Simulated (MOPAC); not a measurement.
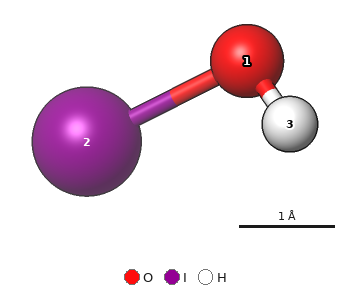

Figure 1. The input geometry (ball-and-stick view, seen at a tilt; atoms are numbered from 1 in the order of the input).

**Energy and gradient calculation of HIO**

The run: energy and gradient calculation of HIO (hypoiodous acid). Method and program: MNDO, closed shell, in an applied electric field (MOPAC 23.2.5).

The geometry comes from this level: PBE0-D4/def2-TZVP.

### The input (run.mop)
```
MNDO FIELD=(0,-0.5,0) 1SCF GRADIENTS DISP AUX(PRECISION=6) T=10M THREADS=1
HIO charge 0

O -0.376230 1 -0.467640 1 -0.253400 1
I 1.247110 1 0.130190 1 0.697040 1
H -0.870890 1 0.337450 1 -0.443630 1
```

Hardware: 1 thread of Arm Neoverse N1, 54 GiB of memory available, shared host.

Launch command:
```bash
mopac run.mop
```

### Log
```
MOPAC v23.2.5
MNDO CALCULATION RESULTS

 *  MNDO       - The MNDO Hamiltonian to be used
 *  FIELD      - AN EXTERNAL ELECTRIC FIELD IS TO BE USED
 *  1SCF       - DO 1 SCF AND THEN STOP
 *  THREADS=1  - MULTI-THREADING NOT USED
 *  AUX        - OUTPUT AUXILIARY INFORMATION
 *  GRADIENTS  - ALL GRADIENTS TO BE PRINTED
 *  DISP       - PRINT DISPERSION AND HYDROGEN BOND ENERGIES
MNDO FIELD=(0,-0.5,0) 1SCF GRADIENTS DISP AUX(PRECISION=6) T=10M THREADS=1
 HIO charge 0

   ATOM   CHEMICAL          X               Y               Z
  NUMBER   SYMBOL      (ANGSTROMS)     (ANGSTROMS)     (ANGSTROMS)

     1       O         -0.37623000  *  -0.46764000  *  -0.25340000  *
     2       I          1.24711000  *   0.13019000  *   0.69704000  *
     3       H         -0.87089000  *   0.33745000  *  -0.44363000  *

          CARTESIAN COORDINATES

    NO.       ATOM           X           Y           Z

     1         O         -0.3762     -0.4676     -0.2534
     2         I          1.2471      0.1302      0.6970
     3         H         -0.8709      0.3375     -0.4436

           Empirical Formula: H O I  =     3 atoms

      MOLECULAR POINT GROUP   :   Cs

      RHF CALCULATION, NO. OF DOUBLY OCCUPIED LEVELS = 7

          THE ELECTRIC FIELD IS   0.00000  -0.50000   0.00000 VOLTS/ANGSTROM

 -------------------------------------------------------------------------------
 MNDO FIELD=(0,-0.5,0) 1SCF GRADIENTS DISP AUX(PRECISION=6) T=10M THREADS=1
 HIO charge 0

     1SCF WAS SPECIFIED, SO BFGS WAS NOT USED
     SCF FIELD WAS ACHIEVED

                              MNDO CALCULATION

          FINAL HEAT OF FORMATION =        -21.69797 KCAL/MOL =     -90.78430 KJ/MOL

          TOTAL ENERGY            =     -15618.04944 KCAL/MOL = ELECTRONIC ENERGY + CORE-CORE REPULSION
          ENERGY OF ATOMS         =      15596.35147 KCAL/MOL
                              SUM =        -21.69797 KCAL/MOL
          DISPERSION ENERGY       =          0.00000 KCAL/MOL
                              SUM =        -21.69797 KCAL/MOL = FINAL HEAT OF FORMATION

          TOTAL ENERGY            =       -677.26272 EV
          ELECTRONIC ENERGY       =      -1066.48924 EV
          CORE-CORE REPULSION     =        389.22651 EV
          COSMO AREA              =         81.13 SQUARE ANGSTROMS
          COSMO VOLUME            =         65.27 CUBIC ANGSTROMS

          GRADIENT NORM           =         48.26757          =       27.86730 PER ATOM
          IONIZATION POTENTIAL    =         11.113897 EV
          HOMO LUMO ENERGIES (EV) =        -11.114 -0.144
          NO. OF FILLED LEVELS    =          7
          MOLECULAR WEIGHT        =        143.9118         POINT GROUP:  Cs

          MOLECULAR DIMENSIONS (Angstroms)

            Atom       Atom       Distance
            H     3    I     2     2.41454
            O     1    H     3     0.75996
            I     2    H     3     0.00000

          SCF CALCULATIONS        =          1

          WALL-CLOCK TIME         =      0.016 SECONDS
          COMPUTATION TIME        =      0.010 SECONDS

          LARGEST ATOMIC GRADIENTS

          Atom     Label                     Cartesian Gradients           Cartesian Coordinates       |Gradient|
                                           X          Y          Z        X          Y          Z

             1       O                  -2.683    -35.606     -5.573   -0.37623   -0.46764   -0.25340     36.140
             3       H                  -7.635     27.293     -1.046   -0.87089    0.33745   -0.44363     28.360
             2       I                  10.318      8.313      6.619    1.24711    0.13019    0.69704     14.812

       FINAL  POINT  AND  DERIVATIVES

   PARAMETER     ATOM    TYPE            VALUE        GRADIENT
      1          1  O    CARTESIAN X    -0.376230     -2.683014  KCAL/ANGSTROM
      2          1  O    CARTESIAN Y    -0.467640    -35.606249  KCAL/ANGSTROM
      3          1  O    CARTESIAN Z    -0.253400     -5.573409  KCAL/ANGSTROM
      4          2  I    CARTESIAN X     1.247110     10.318115  KCAL/ANGSTROM
      5          2  I    CARTESIAN Y     0.130190      8.313122  KCAL/ANGSTROM
      6          2  I    CARTESIAN Z     0.697040      6.619443  KCAL/ANGSTROM
      7          3  H    CARTESIAN X    -0.870890     -7.635101  KCAL/ANGSTROM
      8          3  H    CARTESIAN Y     0.337450     27.293128  KCAL/ANGSTROM
      9          3  H    CARTESIAN Z    -0.443630     -1.046034  KCAL/ANGSTROM

   ATOM   CHEMICAL          X               Y               Z
  NUMBER   SYMBOL      (ANGSTROMS)     (ANGSTROMS)     (ANGSTROMS)

     1       O         -0.37623000  *  -0.46764000  *  -0.25340000  *
     2       I          1.24711000  *   0.13019000  *   0.69704000  *
     3       H         -0.87089000  *   0.33745000  *  -0.44363000  *

                             CARTESIAN COORDINATES

   1    O       -0.376230000    -0.467640000    -0.253400000
   2    I        1.247110000     0.130190000     0.697040000
   3    H       -0.870890000     0.337450000    -0.443630000

           Empirical Formula: H O I  =     3 atoms

      MOLECULAR POINT GROUP   :   Cs

                  EIGENVALUES
 -40.06569 -26.65901 -17.96823 -14.31755 -13.98289 -11.47746 -11.11390  -0.14396
   5.20134

              NET ATOMIC CHARGES AND DIPOLE CONTRIBUTIONS

  ATOM NO.   TYPE          CHARGE      No. of ELECS.   s-Pop       p-Pop
    1          O          -0.402511        6.4025     1.86327     4.53924
    2          I           0.203705        6.7963     1.96726     4.82904
    3          H           0.198806        0.8012     0.80119
 DIPOLE           X         Y         Z       TOTAL
 POINT-CHG.     1.116     1.354     0.748     1.907
 HYBRID        -1.077     0.344    -0.560     1.261
 SUM            0.039     1.698     0.189     1.708

          ATOMIC ORBITAL ELECTRON POPULATIONS

     Atom    s        px        py        pz
    1  O   1.86327   1.35569   1.37513   1.80841
    2  I   1.96726   1.21066   1.89097   1.72740
    3  H   0.80119

 *                    *
 * JOB ENDED NORMALLY *
 *                    *

 TOTAL JOB TIME:             0.02 SECONDS

 == MOPAC DONE ==
```

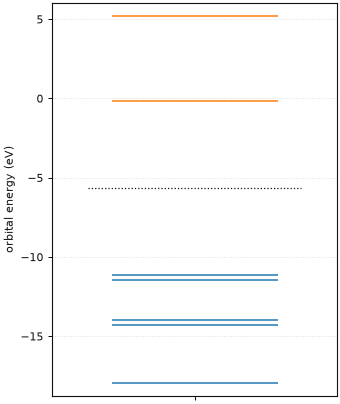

Figure 2. Orbital energies near the frontier; the dotted line parts filled from empty levels, and levels within 0.02 eV of each other stand side by side. Highest filled −11.11 eV, lowest empty −0.14 eV, 10.97 eV apart.

### Results in brief

| quantity | value |
| --- | --- |
| outcome | converged |
| total energy | −24.888946 hartree |
| dispersion energy | 0.000000 hartree |
| heat of formation | −21.70 kcal/mol |
| basis functions | 9 |
| largest force | 1.567 eV/Å |
| HOMO | −11.11 eV |
| LUMO | −0.14 eV |
| dipole moment | 1.71 D |
| peak memory | 0.11 GiB |

MOPAC's energies along a path are heats of formation.
